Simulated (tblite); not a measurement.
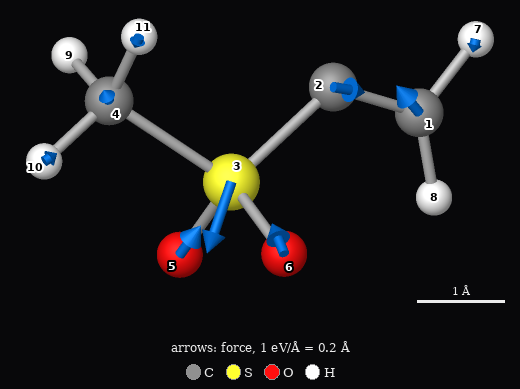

Starting geometry of C3H5O2S (multiplicity 2) with the computed forces as blue arrows. The picture is a ball-and-stick view, seen at a tilt.

These are results of GFN2-xTB geometry optimisation, gas phase in tblite, not measurements. 

What follows when this structure is relaxed?

Answer. It isn't relaxed: the largest force vector, on S3, is 4.39 eV/Å. The final displacements follow the starting forces only in part (cosine between the two patterns 0.36). The energy falls by 8.54 kcal/mol in 41 geometry steps. The largest move after the best rigid fit is that of S3, 0.14 Å. Largest moves by element: S 0.14 Å, H 0.13 Å, C 0.10 Å, O 0.08 Å. Among the contacts that change: S3–O5 1.502 → 1.442 Å, S3–O6 1.491 → 1.438 Å, C2–S3 1.721 → 1.769 Å, C1–C2 1.333 → 1.294 Å. Bond angles that change, for instance: C2–C1–H7 115.2° → 121.7°, H7–C1–H8 120.5° → 114.1°, O5–S3–O6 112.3° → 118.7°.

Run time: the GFN2-xTB geometry optimisation behind this (11 atoms in its input) took 0.15 s on one thread of Arm Neoverse V2, with a peak memory of 0.18 GiB. The host was shared with other jobs.
